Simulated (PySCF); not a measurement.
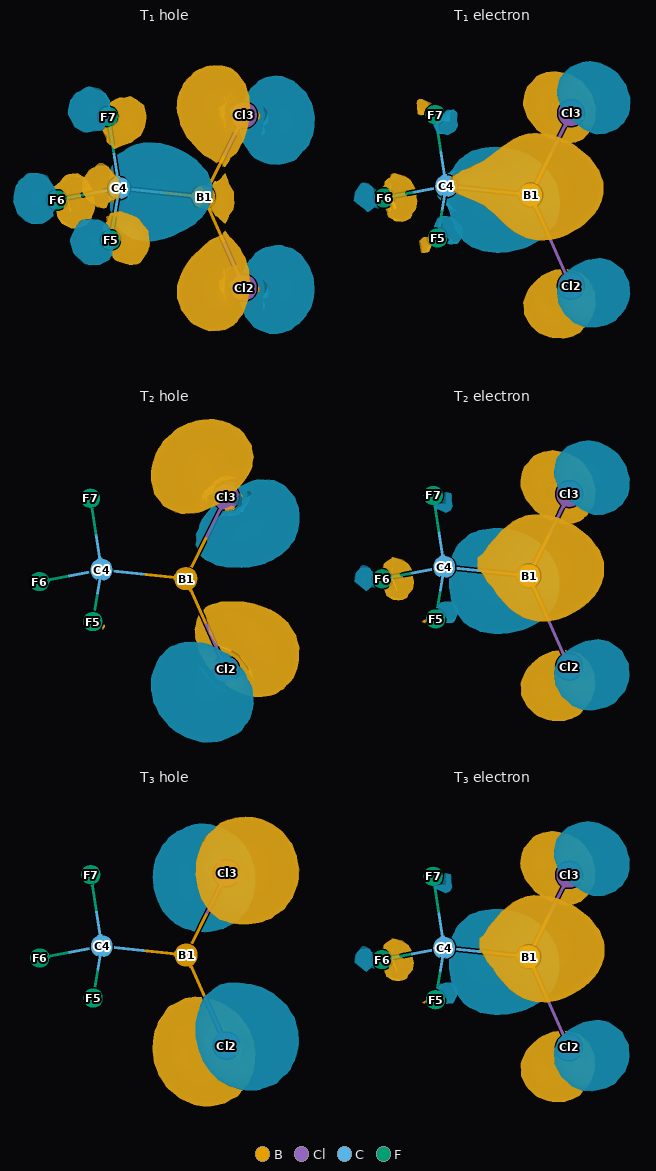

BCl2(CF3) (CBCl2F3). Leading natural transition orbitals (TDA triplet states).

Method: M06-2X/def2-SVP; geometry: GFN2-xTB; program: PySCF. No frequency check shows the geometry to be a minimum. GFN2-xTB bond lengths at metals and heavier atoms can be off by up to 0.1 Å and shapes distorted, which carries into these values. Without diffuse functions Rydberg states are missing, so the states' numbers hold for this basis only.

Coordinates in Å:

```
B1      -0.5763    0.0002   -0.0162
Cl2     -1.3728   -1.4925   -0.0035
Cl3     -1.3785    1.4898   -0.0034
C4       1.0757    0.0016   -0.0069
F5       1.6167   -1.0486   -0.6514
F6       1.5674   -0.0446    1.2499
F7       1.6158    1.0973   -0.5719
```

Describe these excited states.

By state:
- T₁: 5.58 eV (222 nm), spin-forbidden from the singlet ground state; the leading pair carries 100 %; hole on Cl2 and Cl3 (24 % each), C4 (21 %) and B1 (14 %), electron on B1 (50 %), Cl2 and Cl3 (17 % each) and C4 (9 %); their centroids lie 0.3 Å apart.
- T₂: 5.99 eV (207 nm), spin-forbidden from the singlet ground state; the leading pair carries 100 %; hole on Cl2 and Cl3 (47 % each), electron on B1 (50 %), Cl2 and Cl3 (19 % each) and C4 (8 %); their centroids lie 0.6 Å apart.
- T₃: 6.15 eV (202 nm), spin-forbidden from the singlet ground state; the leading pair carries 100 %; hole on Cl2 and Cl3 (47 % each) and B1 (6 %), electron on B1 (50 %), Cl2 and Cl3 (19 % each) and C4 (7 %); their centroids lie 0.7 Å apart.

Cost: the PySCF run behind this (7 atoms in its input) took 2.5 min of wall time on one thread of Intel Xeon Platinum 8488C (Sapphire Rapids). The host was shared with other jobs.
